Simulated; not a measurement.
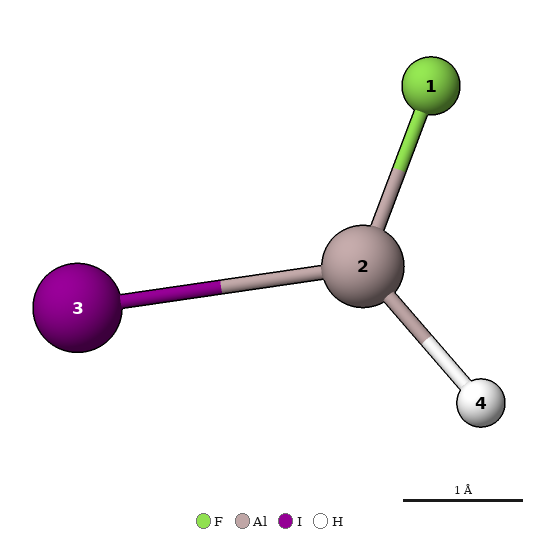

The view is orthographic, and the bar gives the scale. Computed geometry: PBE0-D4/def2-TZVP optimisation. No frequency run is at hand to confirm it as a minimum.

Write Cartesian coordinates in Å in the frame of the picture: x to the right, y up, z towards the viewer, origin at the mean of the atomic positions.

```xyz
4
AlFHI
F    0.78   1.52  -0.17
Al   0.21  -0.01   0.03
I   -2.20  -0.36  -0.25
H    1.21  -1.16   0.38
```

Cost: the PBE0-D4/def2-TZVP relaxation behind this (4 atoms in its input) took 17 s of wall time on 2 threads of Arm Neoverse V1. The host was shared with other jobs. The program was a development build.
